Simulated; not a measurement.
# PtSSe/PtSSe (1T bilayer): band gap by G0W0 on PBEsol

Wanted: the gap of PtSSe/PtSSe (1T bilayer) with a many-body correction, and the time that it takes.

Method: PBEsol, then G0W0 on it, plane waves, PAW.

**1. The starting structure**

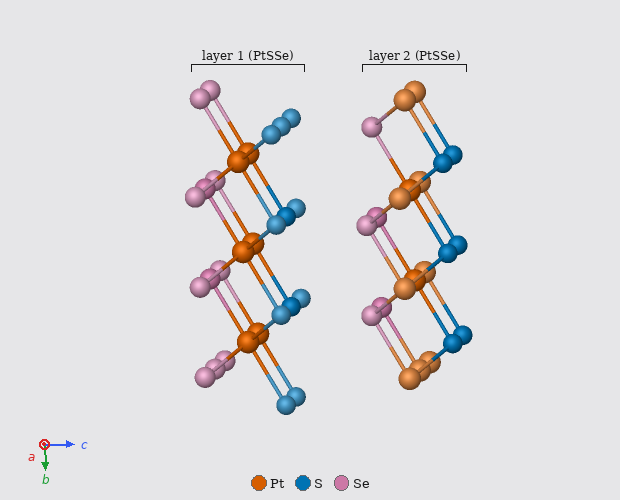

The starting structure, seen from the side, with the c axis across the page (platinum orange, sulfur blue, selenium pink). 1×2×1 cells are drawn. Some periodic images of atoms are drawn too.

The cell holds 6 atoms: 2 Pt, 2 S and 2 Se. Cell: a = 3.660 Å, b = 3.660 Å, c = 43.500 Å, α = 90.0°, β = 90.0°, γ = 120.0°. Regions: layer 1 (PtSSe), 3 atoms (1 Pt, 1 S and 1 Se); layer 2 (PtSSe), 3 atoms (1 Pt, 1 S and 1 Se). Vacuum lies along c.

The start is a generated structure, not a measured one. At the settings of the band run the largest force is still 0.08 eV/Å. Spin-orbit coupling is left out unless a step names it. The Coulomb interaction is cut off across the vacuum.

The logs state that the PAW files were generated under PBE.

**2. Relaxing the structure**

The structure is relaxed first.

This step: DFT, PBEsol-D3(BJ), plane waves, PAW; PAW set soft_1.

input.yaml reads:

```yaml
crystal:
  lattice:
    - [3.66, 0.0, 0.0]
    - [-1.83, 3.1696529779, 0.0]
    - [0.0, 0.0, 43.5]
  atoms:
    - { symbol: Pt, position: [0.0, 0.0, 0.4355172414] }
    - { symbol: S, position: [0.3333333333, 0.6666666667, 0.4649425288] }
    - { symbol: Se, position: [0.6666666667, 0.3333333333, 0.406091954] }
    - { symbol: Pt, position: [0.6666666667, 0.3333333333, 0.5644827586] }
    - { symbol: S, position: [0.0, 0.0, 0.593908046] }
    - { symbol: Se, position: [0.3333333333, 0.6666666667, 0.5350574712] }
  periodic: [true, true, false]
kpoints:
  mp_grid: { grid: [6, 6, 1] }
hamiltonian:
  xc: pbesol
  dispersion: d3bj
  pseudopotentials: { kind: paw, paw: { folder: soft_1 }, xc_functional: pbe }
scf:
  occupations: { method: fermi_dirac, width: 0.02 }
relax:
  f_tol: 0.01
  max_steps: 100
  cell: {}
```

Started as:

```
> dft run input.yaml --threads 8 --pin off --max-ram 17510MiB --backend cpu --events-out ev --progress --plain --runs-dir out
```

Numbers of over 12 decimals in the logs are rounded to 6 here.

The program printed:

```text
Engine: dft, aarch64-unknown-linux-gnu
Pseudopotentials: kind: paw
Pseudopotential: Pt, paw, valence charge 18, recommended cutoff 420 eV (normal), soft_1/Pt.paw
Pseudopotential: S, paw, valence charge 6, recommended cutoff 420 eV (normal), soft_1/S.paw
Pseudopotential: Se, paw, valence charge 16, recommended cutoff 420 eV (normal), soft_1/Se.paw
Functional definition: PBEsol
  exchange = pbesol_x
  correlation = pbesol_c
Crystal: 6 atoms, lattice volume = 504.640 Å³
Basis set: ecut = 420 eV, 9769 PW (Γ), exchange–correlation on 50×50×600 points (8 copies of the dense FFT grid, shifted against one another)
Bands: 48, of which v1, the nominal top of the filled ones, is band 40 counted from 1 (39 counted from 0)
Symmetry: 6 space group operations
Space group: P3m1 (ITA 156), of the structure as read, at distance tolerance 8.0e-5 Å
k-points: 7 of 36 (time reversal used)
Non-local potential: Pt, projectors of the file, l = 0: 3, l = 1: 2, l = 2: 2, l = 3: 1
Non-local potential: S, projectors of the file, l = 0: 2, l = 1: 2, l = 2: 1
Non-local potential: Se, projectors of the file, l = 0: 2, l = 1: 2, l = 2: 3, l = 3: 1
PAW form: soft (Blöchl's): semilocal exchange-correlation on the pseudo side does not see the compensation charge
PAW frozen core: Pt, regenerated for the run's functional, and the local potential with it (the file was generated under x = pbe(κ = 0.804, μ = 0.219515), c = pbe(β = 0.066725))
PAW frozen core: S, regenerated for the run's functional, and the local potential with it (the file was generated under x = pbe(κ = 0.804, μ = 0.219515), c = pbe(β = 0.066725))
PAW frozen core: Se, regenerated for the run's functional, and the local potential with it (the file was generated under x = pbe(κ = 0.804, μ = 0.219515), c = pbe(β = 0.066725))
PAW one-centre angular grid: Pt, 590 points (default); XC on 64 Gauss nodes
PAW one-centre angular grid: S, 110 points (default); XC on 64 Gauss nodes
PAW one-centre angular grid: Se, 590 points (default); XC on 64 Gauss nodes
Initial density: superposition of atomic densities (neutral atoms: chi_scale 0, normalization atom)
Initial wavefunctions: pseudopotential atomic-orbital guess
Functional: x = pbesol(κ = 0.804, μ = 0.123457), c = pbesol(β = 0.046)
SCF iter   1: F=—  HF=-37394.806585 eV  |F-HF|=—  |Δ(HF+E_count)|=         —  Δρ=4.34e-2  dr2=1.18e1  ethr=3.10e-3  ⟨swp⟩=17.0  Hψ=2246  notcnv=0
preconditioner: auto → Resta (q_TF=auto, 2.007 Å⁻¹)  ε∞=2.5  [insulator: Δε(μ)=1.269 eV  Ē_g=8.945 eV  σ=0.020 eV  W_gap=1.00  n_scr=56 (ndim 8)  ℏωp=11.0 eV  f_vac=0.730  D(μ)=0.00/eV (n_scr^D=0)  ε∞_Penn≈2.5  vacuum switching on, ρ_ref=5.8e-3 e/Å³]
SCF iter   2: F=—  HF=-37394.278880 eV  |F-HF|=—  |Δ(HF+E_count)|=   5.28e-1  Δρ=2.96e-2  dr2=2.90e1  ethr=3.10e-3  ⟨swp⟩=4.7  Hψ=948  notcnv=0  defer=26  recentre
preconditioner: auto → LDOS  [insulator: Δε(μ)=0.094 eV  Ē_g=9.115 eV  σ=0.020 eV  W_gap=0.83  n_scr=56 (ndim 8)  ℏωp=11.0 eV  f_vac=0.732  D(μ)=3.06/eV (n_scr^D=14)  ε∞_Penn≈2.4  β→1.0]
SCF iter   3: F=—  HF=-37392.830133 eV  |F-HF|=—  |Δ(HF+E_count)|=    1.45e0  Δρ=1.59e-2  dr2=1.34e0  ethr=3.10e-3  ⟨swp⟩=4.1  Hψ=819  notcnv=0  defer=18
SCF iter   4: F=—  HF=-37392.693736 eV  |F-HF|=—  |Δ(HF+E_count)|=   1.36e-1  Δρ=6.63e-3  dr2=4.58e-1  ethr=1.67e-3  ⟨swp⟩=2.9  Hψ=577  notcnv=0  defer=23
SCF iter   5: F=—  HF=-37392.617906 eV  |F-HF|=—  |Δ(HF+E_count)|=   7.58e-2  Δρ=8.97e-4  dr2=1.12e-2  ethr=5.72e-4  ⟨swp⟩=3.1  Hψ=556  notcnv=0  defer=23
SCF iter   6: F=—  HF=-37392.619232 eV  |F-HF|=—  |Δ(HF+E_count)|=   1.33e-3  Δρ=4.98e-4  dr2=8.16e-3  ethr=1.39e-5  ⟨swp⟩=4.1  Hψ=849  notcnv=0  defer=19
SCF iter   7: F=—  HF=-37392.618661 eV  |F-HF|=—  |Δ(HF+E_count)|=   5.70e-4  Δρ=2.36e-4  dr2=1.82e-4  ethr=1.02e-5  ⟨swp⟩=2.4  Hψ=424  notcnv=0  defer=19
SCF iter   8: F=—  HF=-37392.618689 eV  |F-HF|=—  |Δ(HF+E_count)|=   2.76e-5  Δρ=1.13e-4  dr2=1.96e-4  ethr=2.27e-7  ⟨swp⟩=4.1  Hψ=806  notcnv=0  defer=19
SCF iter   9: F=—  HF=-37392.618702 eV  |F-HF|=—  |Δ(HF+E_count)|=   1.26e-5  Δρ=2.13e-5  dr2=5.61e-6  ethr=2.27e-7  ⟨swp⟩=2.3  Hψ=414  notcnv=0  defer=19
SCF iter  10: F=—  HF=-37392.618654 eV  |F-HF|=—  |Δ(HF+E_count)|=   4.76e-5  Δρ=7.62e-6  dr2=9.03e-7  ethr=7.02e-9  ⟨swp⟩=3.1  Hψ=619  notcnv=0  defer=19
SCF iter  11: F=—  HF=-37392.618654 eV  |F-HF|=—  |Δ(HF+E_count)|=   1.23e-7  Δρ=3.13e-6  dr2=3.42e-7  ethr=1.13e-9  ⟨swp⟩=3.1  Hψ=618  notcnv=0  defer=19
SCF iter  12: F=-37392.618654 eV  HF=-37392.618654 eV  |F-HF|=4.69e-9  |Δ(HF+E_count)|=   2.05e-8  Δρ=9.38e-7  dr2=3.01e-8  ethr=1.25e-10  ⟨swp⟩=6.0  Hψ=1637  notcnv=0
SCF 1 converged in 12 iterations: F = -37392.618654 eV  dr2 = 3.01e-8
  greatest PAW one-centre occupation: 1.000 electrons in one spin orbital (limit 2), on the Pt atom at site 3 (counted from 0), in its partial waves of l = 0
relax step   1: F+E_penalty+E_count = -37392.61865415 eV  Δ(F+E_penalty+E_count) = +0.000e0 eV  max|allowed force component| = 1.288e0 eV/Å  Δτ_max = 0.0000 Å  P = -6.348 N/m  Ω = 504.640 Å³  fix = [c, alpha, beta]  reactions: c -0.000 N/m  (12 SCF iters, dr2 threshold 1.00e-7 eV, accepted)
[... from here on, the SCF cycles and remarks between the steps are left out ...]
relax step   2: F+E_penalty+E_count = -37392.80444087 eV  Δ(F+E_penalty+E_count) = -1.858e-1 eV  max|allowed force component| = 4.396e-1 eV/Å  Δτ_max = 0.1905 Å  P = +0.658 N/m  Ω = 493.098 Å³  energy of the carried Pulay correction = +6.971e-4 eV  fix = [c, alpha, beta]  reactions: c +0.000 N/m  (10 SCF iters, dr2 threshold 6.00e-7 eV, accepted)
relax step   3: F+E_penalty+E_count = -37392.83116731 eV  Δ(F+E_penalty+E_count) = -2.673e-2 eV  max|allowed force component| = 9.866e-2 eV/Å  Δτ_max = 0.0862 Å  P = -1.014 N/m  Ω = 490.290 Å³  energy of the carried Pulay correction = +8.692e-4 eV  fix = [c, alpha, beta]  reactions: c -0.000 N/m  (10 SCF iters, dr2 threshold 6.00e-7 eV, accepted)
relax step   4: F+E_penalty+E_count = -37392.83147754 eV  Δ(F+E_penalty+E_count) = -3.102e-4 eV  max|allowed force component| = 1.173e-1 eV/Å  Δτ_max = 0.0893 Å  P = +0.249 N/m  Ω = 483.520 Å³  energy of the carried Pulay correction = +1.288e-3 eV  fix = [c, alpha, beta]  (10 SCF iters, dr2 threshold 6.00e-7 eV, rejected (line search))
relax step   5: F+E_penalty+E_count = -37392.83702266 eV  Δ(F+E_penalty+E_count) = -5.855e-3 eV  max|allowed force component| = 1.558e-2 eV/Å  Δτ_max = 0.0253 Å  P = -0.133 N/m  Ω = 485.197 Å³  energy of the carried Pulay correction = +1.184e-3 eV  fix = [c, alpha, beta]  reactions: c -0.000 N/m  (16 SCF iters, accepted)
relax step   6: F+E_penalty+E_count = -37392.83707473 eV  Δ(F+E_penalty+E_count) = -5.207e-5 eV  max|allowed force component| = 1.831e-2 eV/Å  Δτ_max = 0.0035 Å  P = +0.066 N/m  Ω = 484.768 Å³  energy of the carried Pulay correction = +1.210e-3 eV  fix = [c, alpha, beta]  reactions: c +0.000 N/m  (8 SCF iters, dr2 threshold 1.52e-8 eV, accepted)
relax step   7: F+E_penalty+E_count = -37392.83708929 eV  Δ(F+E_penalty+E_count) = -1.456e-5 eV  max|allowed force component| = 1.250e-4 eV/Å  Δτ_max = 0.0010 Å  P = +0.001 N/m  Ω = 484.899 Å³  energy of the carried Pulay correction = +1.202e-3 eV  fix = [c, alpha, beta]  reactions: c +0.000 N/m  (7 SCF iters, dr2 threshold 2.10e-8 eV, accepted)
relax step   8: F+E_penalty+E_count = -37392.83582992 eV  Δ(F+E_penalty+E_count) = +1.259e-3 eV  max|allowed force component| = 3.551e-4 eV/Å  Δτ_max = 0.0000 Å  P = +0.003 N/m  Ω = 484.899 Å³  fix = [c, alpha, beta]  reactions: c +0.000 N/m  stress off target by 3.18e-3 N/m on what of the cell is left free  SCF on the basis re-selected at this cell (its energy is not comparable with the rows above)  (10 SCF iters)
basis re-selected at this cell: Δ(F+E_penalty+E_count) = +1.259e-3 eV, ΔP = +0.003 N/m vs the last step (what re-selecting the basis moved, of the pressure what is left beyond the Pulay correction that the steps carried, after the strain that the cell walked since its last selection, with what the two solves' SCF thresholds leave and, on support functions, any second-order correction that the steps lacked; it is no measure of the basis error at this ecutwfc). The dense FFT grid was sized anew with the basis: this SCF ran on 24×24×300 points, the steps before it on 25×25×300, so part of this shift can come from that change (see relax.cell in the input reference). [rest of the remark cut]
SCF converged after 10 iterations
Free energy (F): -37392.835830 eV
Harris-Foulkes:  -37392.835830 eV  (|F-HF|=5.82e-11)
Internal energy: -37392.835830 eV  (E = F + TS)
E sigma→0 (E₀):  -37392.835830 eV
Fermi energy:    -5.083492 eV
--- Per-component energies (eV) ---
  E_band       = -2671.332236
  E_kinetic    = 1625.319637
  E_local      = -390761.596250  (includes V_loc(G=0)·N_el)
  E_nonlocal   = -222.245782
  E_hartree    = 194306.770041
  E_xc         = -807.015276
  E_vxc        = -887.376002  (∫ρ·V_xc dr)
  E_paw        = -24049.054287  (= ΣΔE_a)
  E_vpaw       = -1038.975779  (= ΣTr[D̂ρ^β])
  E_aug_tail   = 0.001515  (compensation charges beyond the density's cutoff)
  E_ewald      = 182513.944463
  E_disp       = -1.674757  (pairwise vdW)
  E_core_change = 2.714865  (= ΣΔE_core)
  E_smearing   = -0.000000  (= −TS)
  E_closure    = 0.000000  (closes the sum)
  Σ components = -37392.835830   (vs F -37392.835830, Δ=0.00e0)
--- Forces (eV/Å), atoms counted from 1 ---
  atom   1  Pt     0.00000000    -0.00000000    -0.00001429
  atom   2  S     -0.00000000     0.00000000     0.00035507
  atom   3  Se    -0.00000000     0.00000000    -0.00031625
  atom   4  Pt     0.00000000    -0.00000000     0.00002486
  atom   5  S     -0.00000000    -0.00000000     0.00026847
  atom   6  Se     0.00000000     0.00000000    -0.00031829
  max |Σ_I F_I| component: 4.31e-7 eV/Å
--- 2D stress c σ (N/m, compression-positive) ---
        0.003183      -0.000000       0.000000
       -0.000000       0.003183       0.000000
        0.000000       0.000000       0.000000
  P = ½ c Tr σ = 0.0032 N/m
--- Relaxed structure (7 steps of the walk, 6 accepted, 1 SCFs on fresh bases) ---
  F+E_penalty+E_count = -37392.83582992 eV   max|allowed force component| = 3.551e-4 eV/Å   (the final SCF, on the basis selected at the relaxed cell)
  cell:  # Å, volume = 484.8989 Å³
    - [3.587696, -2.675779948954468e-18, 0]
    - [-1.793848, 3.107036, 0]
    - [0, 0, 43.5]
  atoms:
    - { symbol: Pt, position: [-4.3661185520418415e-18, 0, 0.433294] }
    - { symbol: S, position: [0.333333, 0.666667, 0.460842] }
    - { symbol: Se, position: [0.666667, 0.333333, 0.402482] }
    - { symbol: Pt, position: [0.666667, 0.333333, 0.568826] }
    - { symbol: S, position: [5.047943273632514e-18, 0, 0.596479] }
    - { symbol: Se, position: [0.333333, 0.666667, 0.538077] }
```

Wall time 20 s (8 threads of Arm Neoverse V1, shared host); peak memory 1.1 GiB.

Step by step:

```csv
step,energy less that of the first step (eV),largest force component (eV/Å),volume (Å³)
1,0.0000,1.2877,504.64
2,-0.1858,0.4396,493.10
3,-0.2125,0.0987,490.29
4,-0.2128,0.1173,483.52
5,-0.2184,0.0156,485.20
6,-0.2184,0.0183,484.77
7,-0.2184,0.0001,484.90
8*,-0.2172,0.0004,484.90
```

Relaxation steps marked * repeat the geometry before them on a plane-wave basis chosen anew for their cell, so energy and pressure can jump there. Relaxation step 4 was tried and not accepted.

Forces are held to the 6 operations that the run works with; a distortion that breaks them can't arise in this run.

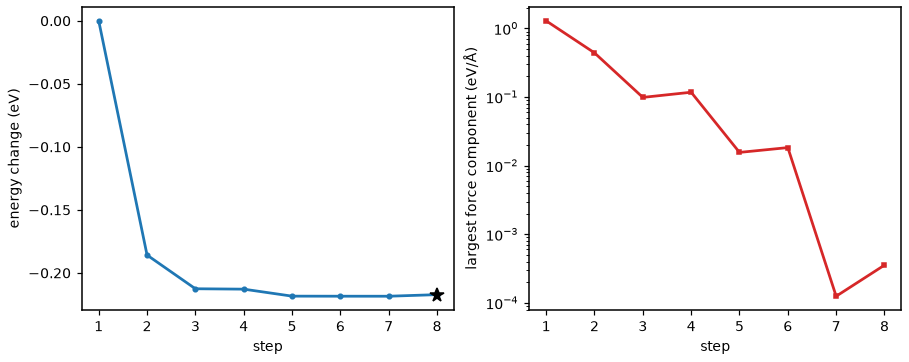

Energy and largest force along the relaxation. Stars mark steps on a basis chosen anew.

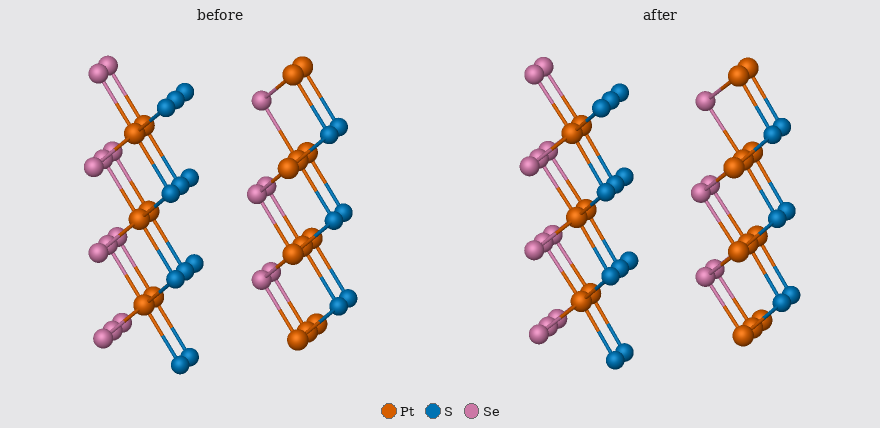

Before and after, at one scale.

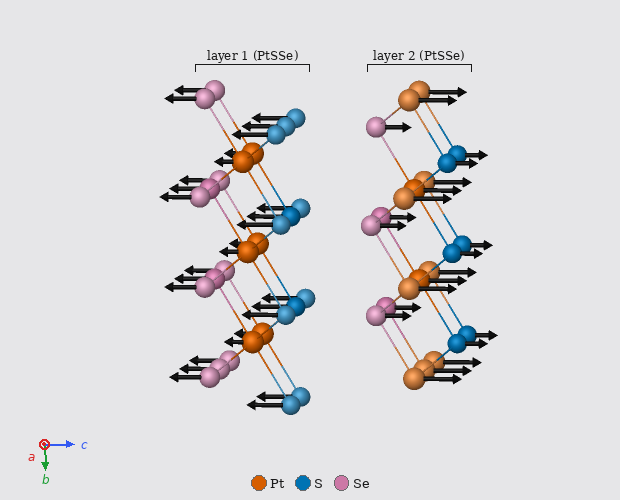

Displacements in the relaxation, exaggerated, measured against the changing cell; the longest in the cell stands for 0.19 Å. 1×2×1 cells are drawn. Some periodic images of atoms are drawn too.

```
cell as run  before  after  change
      a (Å)   3.660  3.588  -2.0 %
      b (Å)   3.660  3.588  -2.0 %
```

The atoms that moved most (Å, along periodic axes as changes of fractional coordinates times the final cell, across vacuum about the mean position):

| atom | dx | dy | dz | length |
| --- | --- | --- | --- | --- |
| Pt4 | 0.000 | 0.000 | 0.189 | 0.189 |
| S2 | 0.000 | 0.000 | -0.178 | 0.178 |
| Se3 | 0.000 | 0.000 | -0.157 | 0.157 |
| Se6 | 0.000 | 0.000 | 0.131 | 0.131 |
| S5 | 0.000 | 0.000 | 0.112 | 0.112 |
| Pt1 | 0.000 | 0.000 | -0.097 | 0.097 |

The relaxed structure:

```xyz
6
Lattice="3.5877 0.0000 0.0000 -1.7938 3.1070 0.0000 0.0000 0.0000 43.5000" Properties=species:S:1:pos:R:3
Pt    0.0000    0.0000   18.8483
S     0.0000    2.0714   20.0466
Se    1.7938    1.0357   17.5080
Pt    1.7938    1.0357   24.7439
S     0.0000    0.0000   25.9468
Se    0.0000    2.0714   23.4063
```

(Continued in part 2 of 3.)

[Paths, hosts, dates, memory and timing lines, banners, echoed tables and standing remarks are left out of the program output.]

[Logs are printed without paths, hosts, clocks, repeated set-up lines and the standing remarks that a program may print on its own settings, such as how far it seeks lower states.]

[Runs of the session that timed out or met a known fault of the program may be left out.]

[Cells called generated may have been cut or substituted from an entry of the Crystallography Open Database or the Materials Project.]

[Hosts, paths, dates, database ids (printed as entryN), source tags and the programs' standing remarks are cut or masked in the printed files.]
